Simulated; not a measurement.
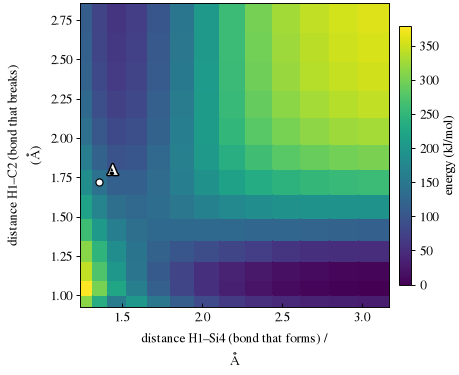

The reacting system C₂H₇Si (fragments C₂H₄ + H₃Si where the first distance is long, H₄Si + C₂H₃ where the second is long), spin multiplicity 2. 
- Coordinates scanned: (1) distance H1–Si4 (bond that forms); (2) distance H1–C2 (bond that breaks).
- Relaxed at each point: all other coordinates.
- The grid has 13 × 13 points.
- Points are written as (first, second).
- Energies: kJ/mol, counted from the lowest grid point.
- Energies and slopes of some neighbouring points disagree (a jump in structure or state, or too coarse a mesh). In part of the range the unrestricted reference is strongly spin-contaminated.
- Computed with UHF/def2-SVP.

In the figure: one coloured cell a grid point, the point A.

Question: Is A at rest? If not, where is it pushed?

Answer: A, at (1.359 Å, 1.720 Å), is not a stationary point. The computed force is 390 kJ/mol for each Å towards larger values of the first coordinate and 164 kJ/mol for each Å towards larger values of the second coordinate.

The run behind this (10 atoms in its input) took 32 min on one thread of Arm Neoverse V2. The command was `dft run input.yaml --threads 1 --pin off --max-ram 2560MiB --backend cpu --events-out ev --progress --plain --runs-dir out`. The host was shared, and the program was a development build.
